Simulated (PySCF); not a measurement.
## Run report: Nb²⁺, atomic calculation

System: Nb²⁺, configuration 1s2 2s2 2p6 3s2 3p6 3d10 4s2 4p6 4d2 5p1, multiplicity 4.
Method: unrestricted HF, def2-QZVPPD with ECP28, scalar-relativistic core potential (PySCF).

**Input**
```python
from pyscf import gto, scf, dft, mp, cc
import basis_set_exchange as bse
txt = bse.get_basis("def2-QZVPPD", elements=["Nb"], fmt="nwchem", header=False)
cut = txt.index("\nECP")
mol = gto.M(atom="Nb 0 0 0", charge=2, spin=3, symmetry="D2h",
            basis=gto.basis.parse(txt[:cut]),
            ecp={"Nb": gto.basis.parse_ecp(txt[cut:])})
mf = scf.UHF(mol)
mf.irrep_nelec = {'Ag': (2, 1), 'B1g': (1, 0), 'B1u': (1, 1), 'B2u': (2, 1), 'B3u': (1, 1)}
mf.kernel()
```

The script is an equivalent of what the driver set up; the driver started from orbitals of its own, so the log can be shorter than this script's would be, and it computed the properties (radii, ⟨L²⟩, response) afterwards. It held the occupations shell by shell, which the script's counts by irreducible representation don't always enforce.

Hardware: 1 CPU thread, shared host.

The run was one of a batch that the task file lists, launched with:
```bash
OMP_NUM_THREADS=1 python <driver script> TASK.json OUT
```

**The program's output (extracts)**
```
damping factor = 0
level_shift factor = 0
DIIS = <class 'pyscf.scf.diis.CDIIS'>
diis_start_cycle = 1
diis_space = 10
diis_damp = 0
SCF conv_tol = 1e-09
SCF conv_tol_grad = None
number electrons alpha = 7  beta = 4
cycle= 1 E= -55.3327186839965  delta_E= -0.00927  |g|= 0.0361  |ddm|= 0.0462
cycle= 2 E= -55.3332308366462  delta_E= -0.000512  |g|= 0.0091  |ddm|= 0.0137
cycle= 3 E= -55.3332945696992  delta_E= -6.37e-05  |g|= 0.00241  |ddm|= 0.00878
cycle= 4 E= -55.3333196347785  delta_E= -2.51e-05  |g|= 0.00181  |ddm|= 0.00726
cycle= 5 E= -55.3333491123579  delta_E= -2.95e-05  |g|= 0.00114  |ddm|= 0.0109
cycle= 6 E= -55.3333619217277  delta_E= -1.28e-05  |g|= 0.000753  |ddm|= 0.00616
cycle= 7 E= -55.3333695108892  delta_E= -7.59e-06  |g|= 0.000176  |ddm|= 0.00792
cycle= 8 E= -55.3333697857094  delta_E= -2.75e-07  |g|= 1.31e-05  |ddm|= 0.0019
cycle= 9 E= -55.3333697861112  delta_E= -4.02e-10  |g|= 2.17e-06  |ddm|= 8.37e-05
converged SCF energy = -55.3333697861112  <S^2> = 3.7549532  2S+1 = 4.0024758
```

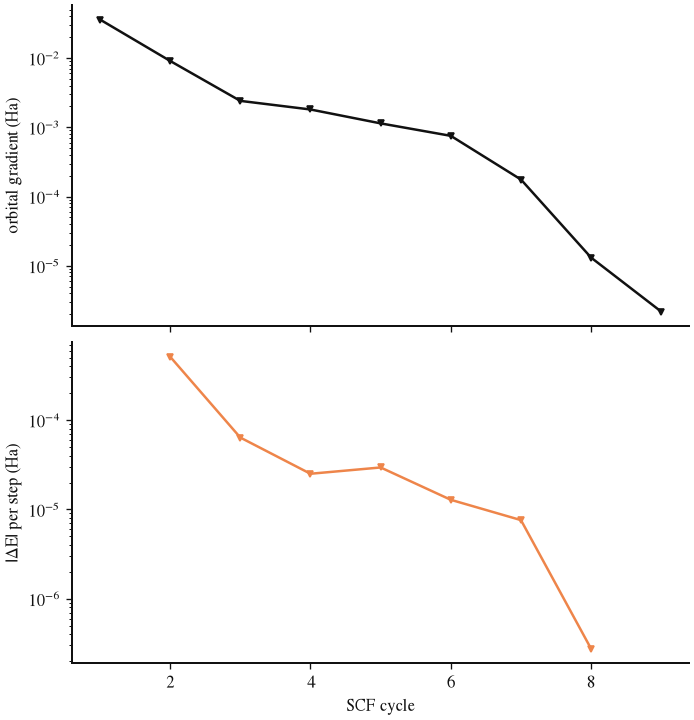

Figure 1. Convergence: orbital gradient and change of the energy from step to step (the smallest changes aren't drawn) against the SCF cycle. The residual falls at every step. It goes from 0.036 to 2.2×10⁻⁶ in 9 steps.

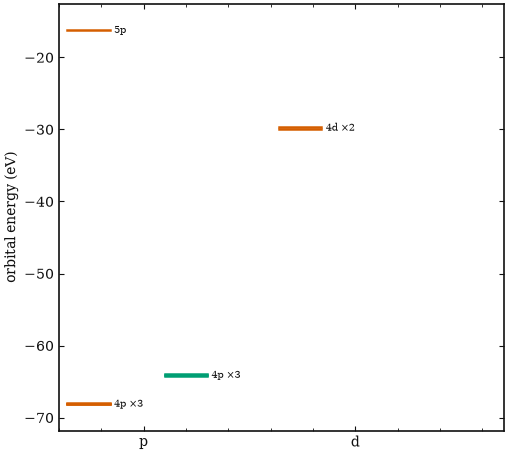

Figure 2. Orbital energies of the mean field, from the top down to −68.2 eV, by angular momentum, α spin at the left of each column and β at the right; ×n counts the orbitals under one label. The highest filled orbital is 5p α at −16.2 eV, the lowest empty one d α at −16.1 eV.

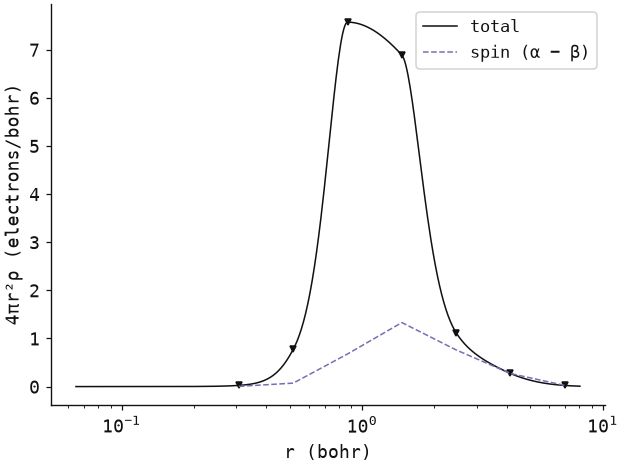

Figure 3. Spherically averaged radial density 4πr²ρ of the mean field (valence electrons alone, under a core potential) and its spin part; markers are the stored points, which are sparse, and the line is a monotone interpolation between them. The largest stored value is 7.57 electrons/bohr at r = 0.87 bohr. Root-mean-square radii of the shells: 4s 1.23, 4p 1.37, 4d 1.89, 5p 3.95 bohr.

**Results in brief**

| quantity | value |
| --- | --- |
| outcome | converged |
| total energy (valence electrons, under a core potential) | −55.333370 hartree |
| ⟨S²⟩ | 3.755 |
| ⟨L²⟩ | 14.05 |
| SCF iterations | 9 |
| CPU time | 12 s (integrals apart) |

**Remarks**

This is not the ground configuration of the species. ⟨L²⟩ departs from that of the intended term, so the determinant mixes terms. Limits: unstable response matrix: no polarizability.
